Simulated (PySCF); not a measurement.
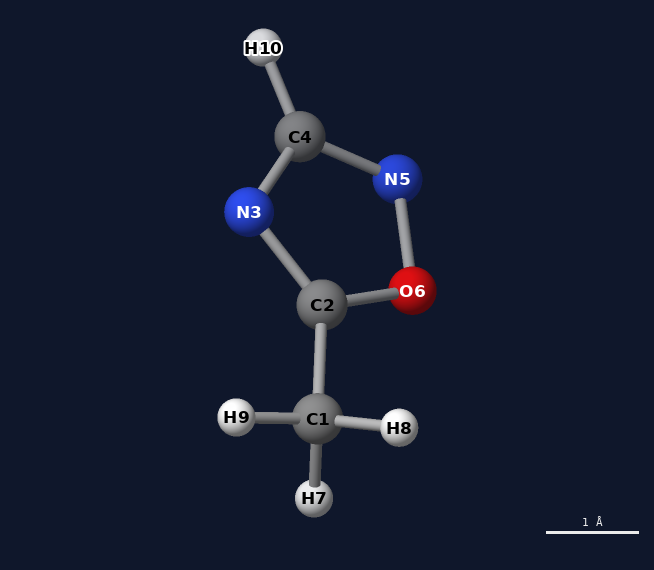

Computed geometry: PBE0-D3(BJ)/def2-SVP optimisation. No frequency run is at hand to confirm it as a minimum.

Estimate the angles C2–C1–H7, C2–C1–H8, C2–C1–H9, C1–C2–N3, C1–C2–O6, N3–C2–O6, C2–N3–C4, N3–C4–N5, N3–C4–H10, N5–C4–H10, C4–N5–O6, C2–O6–N5.

```json
{"angle": "C2–C1–H7", "degrees": "110.6"}
{"angle": "C2–C1–H8", "degrees": "110.5"}
{"angle": "C2–C1–H9", "degrees": "109.0"}
{"angle": "C1–C2–N3", "degrees": "129.2"}
{"angle": "C1–C2–O6", "degrees": "118.3"}
{"angle": "N3–C2–O6", "degrees": "112.5"}
{"angle": "C2–N3–C4", "degrees": "102.0"}
{"angle": "N3–C4–N5", "degrees": "114.7"}
{"angle": "N3–C4–H10", "degrees": "124.0"}
{"angle": "N5–C4–H10", "degrees": "121.3"}
{"angle": "C4–N5–O6", "degrees": "103.3"}
{"angle": "C2–O6–N5", "degrees": "107.5"}
```

The PBE0-D3(BJ)/def2-SVP geometry optimisation behind this (10 atoms in its input) took 25 s of wall time on one thread (processor not recorded).
